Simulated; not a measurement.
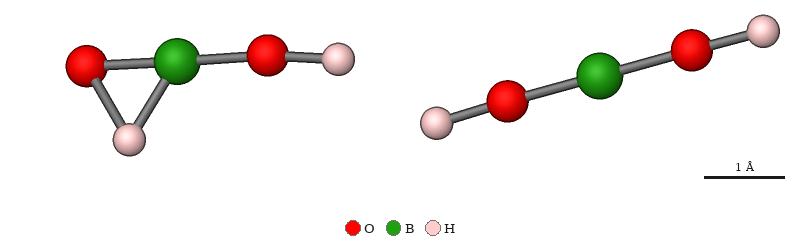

Two geometries of BH2O2 (charge +1), drawn at one scale. One is the start of a relaxation, the other its converged end. Style: ball-and-stick. Shown at a tilt.

These are results of UKS PBE0/6-31G, not measurements. (collinear spin; force threshold 0.02 eV/Å; at most 50 steps)

> Which of the two is the end point?

The right one is the relaxed one. The run was meant to prepare an end point of a later path (hydrogen shift) calculation, from a guessed geometry; whether the relaxed structure still is that end point isn't judged here. Over 8 geometry steps the energy falls by 401.2 kJ/mol. Largest force component: 8.2 eV/Å at the start, 0.0059 eV/Å at the end. The atom that moves furthest after the best rigid fit is an H atom (1.32 Å). Largest moves by element: H 1.32 Å, O 0.61 Å, B 0.39 Å. Among the contacts that change: B–H 1.170 → 2.203 Å, H–O 1.260 → 0.961 Å, B–O 1.224 → 1.243 Å, H–O 0.956 → 0.961 Å. Bonds break: B–H (1.17 → 2.20 Å). Among the angles between lasting bonds that change: B–O–H 56.2° → 178.0°, B–O–H 173.5° → 179.4°. The run took 16 s on 1 thread of Intel(R) Xeon(R) Processor @ 2.70GHz, with other jobs on the host, peak memory 0.12 GiB.
